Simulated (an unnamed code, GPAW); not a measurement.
# 1T-MnO2 bilayer, AA: converging a work function, part 2 of 3

Aim: the settings at which the work function of 1T-MnO2 bilayer, AA stops moving. Where a layer proves gapped, the work function hangs on where the smearing puts the Fermi level, and the band edges take its place.

GPAW 26.7.0 and the unnamed code; unnamed-code plane waves; layer without images along its normal, relaxation of atoms and in-plane cell, with D3(BJ) dispersion; PAW set soft_1 (the session's first sound run).

So far. Step 2 (Relaxing the atoms): The relaxation lowered the energy of the cell by 0.373 eV.

### 3. The slab's potential

The work function is the vacuum plateau of the electrostatic potential less the Fermi level; a dipole layer lets the two faces have plateaus of their own.

This step: GPAW, PAW setups; slab in vacuum (GPAW 26.7.0).

The cell differs from the one that the last finished run ended in (c 38.163 → 22.566 Å).

Contents of run.py:

```python
import json
import numpy as np
from ase import Atoms
from gpaw import GPAW, PW

slab = Atoms(
    ['O', 'Mn', 'O', 'O', 'Mn', 'O'],
    positions=[
        [1.43385, 0.82783, 8.00000],
        [0.00000, 0.00000, 8.95904],
        [0.00000, 1.65567, 9.91608],
        [1.43385, 0.82783, 12.64981],
        [-0.00000, -0.00000, 13.60685],
        [0.00000, 1.65567, 14.56589]],
    cell=[[2.8677, 0.0, 0.0], [-1.43385, 2.4835, -0.0], [0.0, -0.0, 22.5659]],
    pbc=[True, True, False],
    magmoms=[0.0, 4.0, 0.0, 0.0, 4.0, 0.0])

slab.calc = GPAW(mode=PW(500), xc='PBE', kpts={'size': (12, 12, 1), 'gamma': True},
                 occupations={'name': 'fermi-dirac', 'width': 0.05}, nbands='160%',
                 convergence={'density': 1e-05}, maxiter=200,
                 poissonsolver={'dipolelayer': 'xy'},
                 symmetry={'tolerance': 1e-3}, txt='slab.txt')
result = {}
energy = slab.get_potential_energy()
fermi = slab.calc.get_fermi_level()
v = slab.calc.get_electrostatic_potential().mean((0, 1)) - fermi
n = slab.calc.get_pseudo_density().mean((0, 1))
L = slab.cell[2, 2]
z = np.arange(len(v)) * L / len(v)
low, high = slab.positions[:, 2].min(), slab.positions[:, 2].max()
below, above = np.interp([low - 5.8, high + 5.8], z, v)
slopes = [np.interp(x, z, np.gradient(v, z)) for x in (low - 5.8, high + 5.8)]
eps = np.array([[slab.calc.get_eigenvalues(k, s) for k in range(len(slab.calc.get_ibz_k_points()))]
                for s in range(slab.calc.get_number_of_spins())]) - fermi
top, bottom = eps[eps < 0].max(), eps[eps > 0].min()
dipole = slab.get_dipole_moment()[2]
print(f'energy {energy:.4f} eV, Fermi level {fermi:.4f} eV, dipole {dipole:.5f} e A')
print(f'potential 5.8 A off the faces, from the Fermi level: lower {below:.4f} eV, upper {above:.4f} eV')
print(f'slope of the potential there: lower {slopes[0]:.5f}, upper {slopes[1]:.5f} eV/A')
print(f'nearest levels on the mesh: {top:.4f} and {bottom:.4f} eV')
print('magnetic moment', round(slab.get_magnetic_moment(), 3))
result.update(energy=energy, fermi=fermi, dipole=dipole, below=below, above=above, slopes=slopes, edges=[top, bottom],
              z=z.tolist(), v=v.tolist(), n=n.tolist(), positions=slab.positions.tolist(),
              forces=slab.get_forces(apply_constraint=False).tolist(), moments=slab.get_magnetic_moments().tolist())
json.dump(result, open('result.json', 'w'))
```

On the command line:

```sh
> OMP_NUM_THREADS=1 OPENBLAS_NUM_THREADS=1 python run.py
```

Output:

```text
energy -48.0683 eV, Fermi level -2.3842 eV, dipole -0.00013 e A
potential 5.8 A off the faces, from the Fermi level: lower 7.0607 eV, upper 7.0648 eV
slope of the potential there: lower -0.00017, upper 0.00017 eV/A
nearest levels on the mesh: -0.5096 and 0.4481 eV
magnetic moment 6.0
```

Numbers from this step:

```
dipole along the normal                    : -1.34e-4 e·Å
levels nearest the Fermi level on the mesh : -0.5096, 0.4481 eV from the Fermi level
upper work function                        : 7.065 eV
lower work function                        : 7.061 eV
site moments                               : 0.03302, 2.826, 0.03312, 0.03312, 2.826, 0.03302 μB
upper ionisation energy                    : 7.574 eV
sum of the site moments                    : 5.784 μB
```

The electrostatic potential energy of an electron (without an applied field's), less the Fermi level, planar mean oscillates, so the rows of the table below give means over windows of 2 Å about each position, cut where the curve ends. Its maxima inside the range that stand out by 2 % of the span (Å: eV): 8.4: -10.1, 9.6: -10.2, 11.3: 6.65, 13.0: -10.2, 14.2: -10.1. Its minima: 8.1: -12.7, 8.9: -17.1, 9.9: -12.8, 12.7: -12.8, 13.6: -17.1, 14.5: -12.7.

Electrostatic potential energy of an electron (without an applied field's), less the Fermi level, planar mean against z; means over each step:

| z (Å) | electrostatic potential energy of an electron (without an applied field's), less the Fermi level, planar mean (eV) |
| --- | --- |
| 0 | 7.06 |
| 2 | 7.06 |
| 4 | 7.06 |
| 6 | 6.96 |
| 8 | -6.51 |
| 10 | -5.58 |
| 12 | 0.0513 |
| 14 | -11.6 |
| 16 | 6.23 |
| 18 | 7.06 |
| 20 | 7.06 |
| 22 | 7.07 |

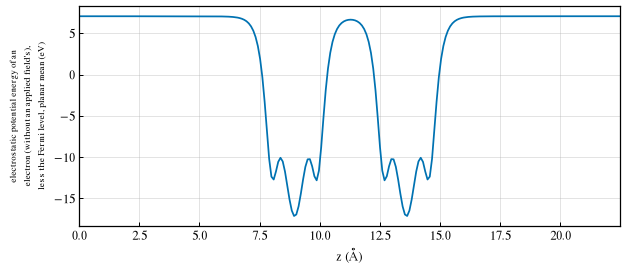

Electrostatic potential energy of an electron (without an applied field's), less the Fermi level, planar mean, plotted against z.

Table of pseudo valence density, planar mean by z:

| z (Å) | pseudo valence density, planar mean (e/Å³) |
| --- | --- |
| 5 | 4.4e-5 |
| 6 | 0.00135 |
| 7 | 0.0591 |
| 8 | 1.03 |
| 9 | 2.48 |
| 10 | 0.999 |
| 11 | 0.0479 |
| 12 | 0.229 |
| 13 | 1.02 |
| 14 | 1.40 |
| 15 | 0.491 |
| 16 | 0.0107 |
| 17 | 3.0e-4 |
| 18 | 1.1e-5 |

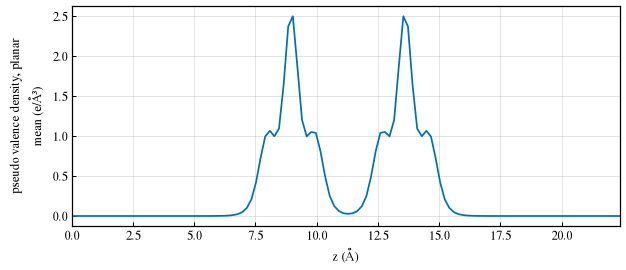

Pseudo valence density, planar mean, plotted against z.

Site moment by atom:

| atom | site moment (μB) |
| --- | --- |
| O1 | 0.03 |
| Mn2 | 2.83 |
| O3 | 0.03 |
| O4 | 0.03 |
| Mn5 | 2.83 |
| O6 | 0.03 |

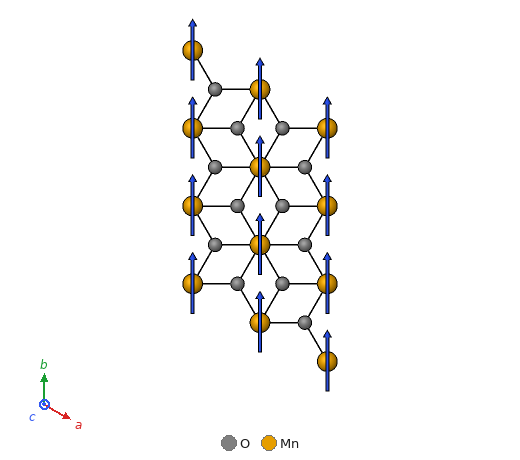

Site moment as arrows, the longest 2.83 μB. Up and down stand for the sign. Arrows give size and sign along the axis of quantisation, drawn up and down the page. 2×3×1 cells are drawn. Some periodic images of atoms are drawn too.

Force by atom:

| atom | x (eV/Å) | y (eV/Å) | z (eV/Å) | size |
| --- | --- | --- | --- | --- |
| O1 | 0.000 | 0.000 | -0.243 | 0.243 |
| Mn2 | 0.000 | 0.000 | -0.051 | 0.051 |
| O3 | 0.000 | 0.000 | 0.268 | 0.268 |
| O4 | 0.000 | 0.000 | -0.268 | 0.268 |
| Mn5 | 0.000 | 0.000 | 0.051 | 0.051 |
| O6 | 0.000 | 0.000 | 0.243 | 0.243 |

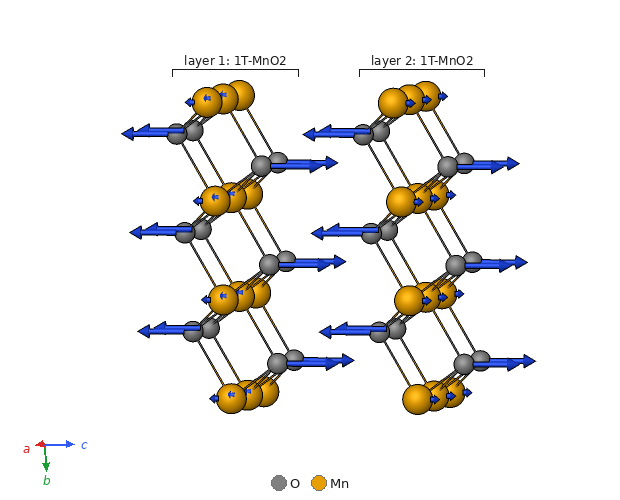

Force as arrows, the longest 0.268 eV/Å. 2×3×1 cells are drawn. Some periodic images of atoms are drawn too.

The layer is gapped, so the Fermi level lies somewhere inside the gap, set by smearing and numerics, and these work functions are no property of the material; the band edges below the vacuum level are. The potential is flat to 1.7e-4 eV/Å where it is read, so the vacuum is wide enough. The geometry is the other program's minimum (found with a dispersion term); here the largest force on a free atom is 0.27 eV/Å.

### 4. Cutoff 200

The cutoff limits how sharply the smooth valence waves can vary, which tells mostly near the atoms.

run.py, as its differences from that of step 3:

```diff
@@ -18,3 +18,3 @@
 
-slab.calc = GPAW(mode=PW(500), xc='PBE', kpts={'size': (12, 12, 1), 'gamma': True},
+slab.calc = GPAW(mode=PW(200), xc='PBE', kpts={'size': (12, 12, 1), 'gamma': True},
                  occupations={'name': 'fermi-dirac', 'width': 0.05}, nbands='160%',
```

Output:

```text
energy 42.1772 eV, Fermi level -1.5287 eV, dipole -0.00014 e A
potential 5.8 A off the faces, from the Fermi level: lower 6.6236 eV, upper 6.6278 eV
slope of the potential there: lower -0.03178, upper 0.03178 eV/A
nearest levels on the mesh: -0.3202 and 0.2888 eV
magnetic moment 6.0
```

The run finished. A setting was moved off its sound value on purpose, so it serves as a test and not as the result.

The fault put into the input: a cutoff under that of the base run: the energy of the cell lies 90 eV from the base value, and the gap on the mesh is 0.609 eV against 0.958, and the vacuum potential tilts (ecut = 200).

Side by side:

| quantity | this run | sound run | difference |
| --- | --- | --- | --- |
| sum of the site moments (μB) | 5.7464 | 5.7839 | -0.0375 |

### 5. Cutoff 300

The cutoff limits how sharply the smooth valence waves can vary, which tells mostly near the atoms.

run.py, as its differences from that of step 4:

```diff
@@ -18,3 +18,3 @@
 
-slab.calc = GPAW(mode=PW(200), xc='PBE', kpts={'size': (12, 12, 1), 'gamma': True},
+slab.calc = GPAW(mode=PW(300), xc='PBE', kpts={'size': (12, 12, 1), 'gamma': True},
                  occupations={'name': 'fermi-dirac', 'width': 0.05}, nbands='160%',
```

Output:

```text
energy -21.6866 eV, Fermi level -2.1123 eV, dipole -0.00014 e A
potential 5.8 A off the faces, from the Fermi level: lower 6.8788 eV, upper 6.8829 eV
slope of the potential there: lower -0.00876, upper 0.00876 eV/A
nearest levels on the mesh: -0.4703 and 0.4074 eV
magnetic moment 6.0
```

The run finished. A setting was moved off its sound value on purpose, so it serves as a test and not as the result.

The fault put into the input: a cutoff under that of the base run: the energy of the cell lies 26 eV from the base value, and the gap on the mesh is 0.878 eV against 0.958 (ecut = 300).

The two runs compared:

| quantity | this run | sound run | difference |
| --- | --- | --- | --- |
| upper work function (eV) | 6.8829 | 7.0648 | -0.182 |
| lower work function (eV) | 6.8788 | 7.0607 | -0.182 |
| upper ionisation energy (eV) | 7.3532 | 7.5744 | -0.221 |
| sum of the site moments (μB) | 5.7598 | 5.7839 | -0.0241 |

One result that differs is the upper ionisation energy, 7.35 eV against 7.57 eV.

### 6. Cutoff 700: ecut = 700

The cutoff limits how sharply the smooth valence waves can vary, which tells mostly near the atoms.

run.py, as its differences from that of step 5:

```diff
@@ -18,3 +18,3 @@
 
-slab.calc = GPAW(mode=PW(300), xc='PBE', kpts={'size': (12, 12, 1), 'gamma': True},
+slab.calc = GPAW(mode=PW(700), xc='PBE', kpts={'size': (12, 12, 1), 'gamma': True},
                  occupations={'name': 'fermi-dirac', 'width': 0.05}, nbands='160%',
```

Output:

```text
energy -49.7306 eV, Fermi level -2.3921 eV, dipole -0.00013 e A
potential 5.8 A off the faces, from the Fermi level: lower 7.0635 eV, upper 7.0675 eV
slope of the potential there: lower -0.00054, upper 0.00054 eV/A
nearest levels on the mesh: -0.5132 and 0.4514 eV
magnetic moment 6.0
```

Numbers from this step:

```yaml
levels_nearest_the_fermi_level_on_the_mesh: -0.5132, 0.4514 eV from the Fermi level
upper_work_function: 7.068 eV
lower_work_function: 7.063 eV
site_moments: 0.03308, 2.826, 0.03320, 0.03320, 2.826, 0.03308 μB
upper_ionisation_energy: 7.581 eV
```

The electrostatic potential energy of an electron (without an applied field's), less the Fermi level, planar mean oscillates, so the rows of the table below give means over windows of 2.5 Å about each position, cut where the curve ends. Its maxima inside the range that stand out by 2 % of the span (Å: eV): 8.4: -10.1, 9.5: -10.2, 11.3: 6.66, 13.1: -10.2, 14.2: -10.1. Its minima: 8.1: -12.7, 8.9: -17.1, 9.8: -12.7, 12.7: -12.7, 13.6: -17.1, 14.5: -12.7.

Table of electrostatic potential energy of an electron (without an applied field's), less the Fermi level, planar mean by z; means over each step:

| z (Å) | electrostatic potential energy of an electron (without an applied field's), less the Fermi level, planar mean (eV) |
| --- | --- |
| 0.0 | 7.06 |
| 2.5 | 7.06 |
| 5.0 | 7.06 |
| 7.5 | -1.51 |
| 10.0 | -5.44 |
| 12.5 | -4.85 |
| 15.0 | -2.10 |
| 17.5 | 7.06 |
| 20.0 | 7.07 |

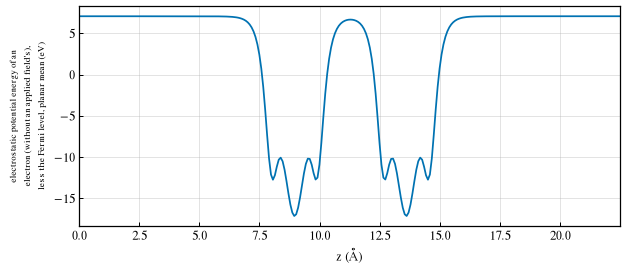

Electrostatic potential energy of an electron (without an applied field's), less the Fermi level, planar mean against z.

The pseudo valence density, planar mean by z:

| z (Å) | pseudo valence density, planar mean (e/Å³) |
| --- | --- |
| 4 | 0 |
| 6 | 0.00134 |
| 8 | 1.05 |
| 10 | 1.01 |
| 12 | 0.232 |
| 14 | 1.35 |
| 16 | 0.0108 |
| 18 | 9.3e-6 |

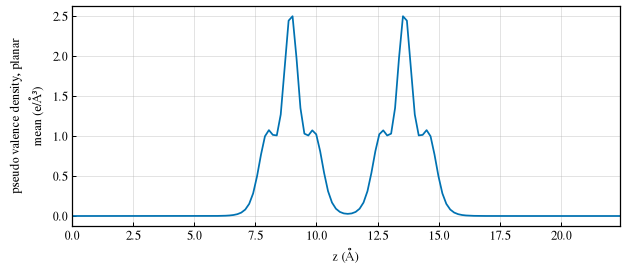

Pseudo valence density, planar mean, plotted against z.

Force by atom:

| atom | x (eV/Å) | y (eV/Å) | z (eV/Å) | size |
| --- | --- | --- | --- | --- |
| O1 | 0.000 | 0.000 | -0.249 | 0.249 |
| Mn2 | 0.000 | 0.000 | -0.052 | 0.052 |
| O3 | 0.000 | 0.000 | 0.211 | 0.211 |
| O4 | 0.000 | 0.000 | -0.211 | 0.211 |
| Mn5 | 0.000 | 0.000 | 0.052 | 0.052 |
| O6 | 0.000 | 0.000 | 0.249 | 0.249 |

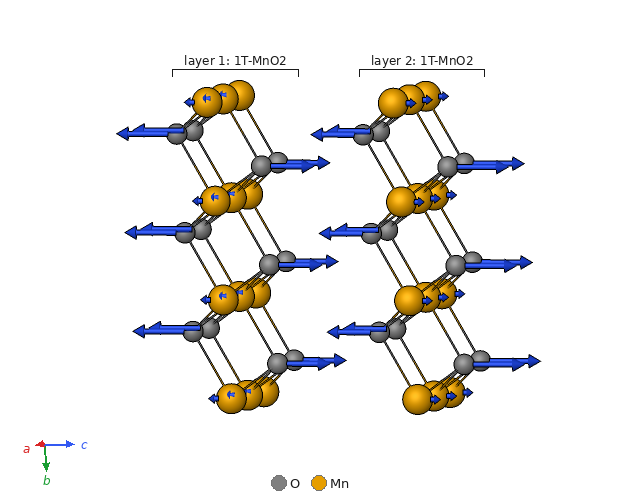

Force as arrows, the longest 0.249 eV/Å. 2×3×1 cells are drawn. Some periodic images of atoms are drawn too.

The highest filled level lies 0.513 eV under the Fermi level, so the ionisation energy from the upper face is 7.068 + 0.513 = 7.581 eV, against 7.574 eV in the base run.

### 7. K mesh 4×4

The mesh in the plane samples the bands: a metal's Fermi level needs it dense, and band edges must lie on it.

run.py, as its differences from that of step 6:

```diff
@@ -18,3 +18,3 @@
 
-slab.calc = GPAW(mode=PW(700), xc='PBE', kpts={'size': (12, 12, 1), 'gamma': True},
+slab.calc = GPAW(mode=PW(500), xc='PBE', kpts={'size': (4, 4, 1), 'gamma': True},
                  occupations={'name': 'fermi-dirac', 'width': 0.05}, nbands='160%',
```

Output:

```text
energy -47.9930 eV, Fermi level -2.4747 eV, dipole -0.00013 e A
potential 5.8 A off the faces, from the Fermi level: lower 7.1493 eV, upper 7.1534 eV
slope of the potential there: lower -0.00018, upper 0.00018 eV/A
nearest levels on the mesh: -0.4775 and 0.5320 eV
magnetic moment 6.0
```

The run finished with changed settings (kpts = [4, 4]); it serves as a test.

Side by side:

| quantity | this run | sound run | difference |
| --- | --- | --- | --- |
| upper work function (eV) | 7.1534 | 7.0648 | 0.0886 |
| lower work function (eV) | 7.1493 | 7.0607 | 0.0886 |
| upper ionisation energy (eV) | 7.6309 | 7.5744 | 0.0565 |
| sum of the site moments (μB) | 5.7886 | 5.7839 | 0.00476 |

The two runs differ clearly in the lower work function: 7.15 eV against 7.06 eV.

### 8. K mesh 7×7

The mesh in the plane samples the bands: a metal's Fermi level needs it dense, and band edges must lie on it.

run.py, as its differences from that of step 7:

```diff
@@ -18,3 +18,3 @@
 
-slab.calc = GPAW(mode=PW(500), xc='PBE', kpts={'size': (4, 4, 1), 'gamma': True},
+slab.calc = GPAW(mode=PW(500), xc='PBE', kpts={'size': (7, 7, 1), 'gamma': True},
                  occupations={'name': 'fermi-dirac', 'width': 0.05}, nbands='160%',
```

Output:

```text
energy -48.0699 eV, Fermi level -2.3996 eV, dipole -0.00013 e A
potential 5.8 A off the faces, from the Fermi level: lower 7.0761 eV, upper 7.0801 eV
slope of the potential there: lower -0.00017, upper 0.00017 eV/A
nearest levels on the mesh: -0.4920 and 0.4635 eV
magnetic moment 6.0
```

The run finished with changed settings (kpts = [7, 7]); it serves as a test.

The two runs compared:

| quantity | this run | sound run | difference |
| --- | --- | --- | --- |
| upper work function (eV) | 7.0801 | 7.0648 | 0.0153 |
| lower work function (eV) | 7.0761 | 7.0607 | 0.0153 |
| upper ionisation energy (eV) | 7.5721 | 7.5744 | -0.00227 |
| sum of the site moments (μB) | 5.7841 | 5.7839 | 2.3e-4 |

### 9. K mesh 18×18: kpts = [18, 18]

The mesh in the plane samples the bands: a metal's Fermi level needs it dense, and band edges must lie on it.

run.py, as its differences from that of step 8:

```diff
@@ -18,3 +18,3 @@
 
-slab.calc = GPAW(mode=PW(500), xc='PBE', kpts={'size': (7, 7, 1), 'gamma': True},
+slab.calc = GPAW(mode=PW(500), xc='PBE', kpts={'size': (18, 18, 1), 'gamma': True},
                  occupations={'name': 'fermi-dirac', 'width': 0.05}, nbands='160%',
```

Output:

```text
energy -48.0717 eV, Fermi level -2.3805 eV, dipole -0.00013 e A
potential 5.8 A off the faces, from the Fermi level: lower 7.0570 eV, upper 7.0610 eV
slope of the potential there: lower -0.00017, upper 0.00017 eV/A
nearest levels on the mesh: -0.5072 and 0.4443 eV
magnetic moment 6.0
```

This step gave:

```yaml
levels_nearest_the_fermi_level_on_the_mesh: -0.5072, 0.4443 eV from the Fermi level
upper_work_function: 7.061 eV
lower_work_function: 7.057 eV
site_moments: 0.03302, 2.826, 0.03312, 0.03312, 2.826, 0.03302 μB
upper_ionisation_energy: 7.568 eV
```

The highest filled level lies 0.507 eV under the Fermi level, so the ionisation energy from the upper face is 7.061 + 0.507 = 7.568 eV, against 7.574 eV in the base run.

### 10. Scheme Fermi-Dirac, smearing 0.01

Smearing changes the occupations near the Fermi level, and with them the level itself. Smearing helps the SCF of a metal converge, but it blurs occupations at band edges near the Fermi level.

run.py, as its differences from that of step 9:

```diff
@@ -18,4 +18,4 @@
 
-slab.calc = GPAW(mode=PW(500), xc='PBE', kpts={'size': (18, 18, 1), 'gamma': True},
-                 occupations={'name': 'fermi-dirac', 'width': 0.05}, nbands='160%',
+slab.calc = GPAW(mode=PW(500), xc='PBE', kpts={'size': (12, 12, 1), 'gamma': True},
+                 occupations={'name': 'fermi-dirac', 'width': 0.01}, nbands='160%',
                  convergence={'density': 1e-05}, maxiter=200,
```

Output:

```text
energy -48.0683 eV, Fermi level -2.6139 eV, dipole -0.00013 e A
potential 5.8 A off the faces, from the Fermi level: lower 7.2904 eV, upper 7.2944 eV
slope of the potential there: lower -0.00017, upper 0.00017 eV/A
nearest levels on the mesh: -0.2800 and 0.6778 eV
magnetic moment 6.0
```

Numbers from this step:

```
levels nearest the Fermi level on the mesh : -0.2800, 0.6778 eV from the Fermi level
upper work function                        : 7.294 eV
lower work function                        : 7.290 eV
upper ionisation energy                    : 7.574 eV
```

The highest filled level lies 0.280 eV under the Fermi level, so the ionisation energy from the upper face is 7.294 + 0.280 = 7.574 eV, against 7.574 eV in the base run.

(Part 2 of 3 ends here.)

[Logs are printed without paths, hosts, clocks, repeated set-up lines and the standing remarks that a program may print on its own settings, such as how far it seeks lower states.]

[Hosts, paths, dates, database ids (printed as entryN), source tags and the programs' standing remarks are cut or masked in the printed files.]
